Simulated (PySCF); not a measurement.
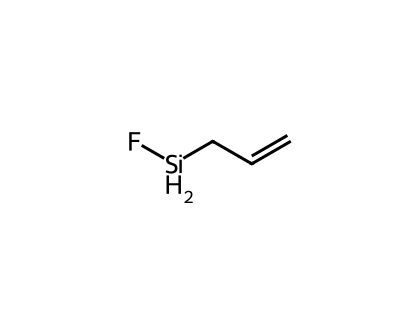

The drawing above gives the connectivity. The geometry was computed by an optimisation with PBE0-D3(BJ)/def2-SVP. No frequency run is at hand to confirm it as a minimum.

What does the molecule look like in three dimensions?

The molecule is C3H7FSi. Its SMILES string is `C=CC[SiH2]F`. It has no ring. Among its groups: alkene, Si–H bond. The point group is C1. Coordination: 2 C trigonal planar; 1 C tetrahedral; 1 Si tetrahedral.

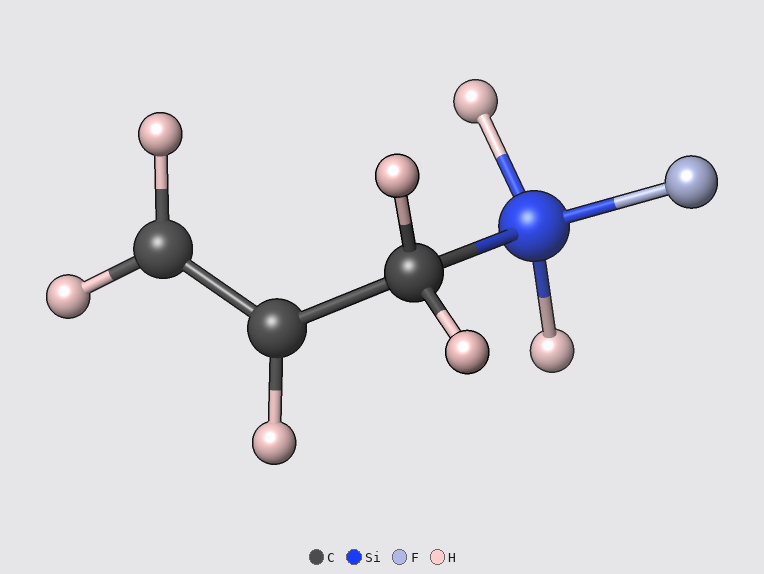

The PBE0-D3(BJ)/def2-SVP geometry optimisation behind this (12 atoms in its input) took 54 s on one thread of Arm Neoverse V1, with a peak memory of 0.46 GiB. The host was shared with other jobs, which can slow a run.
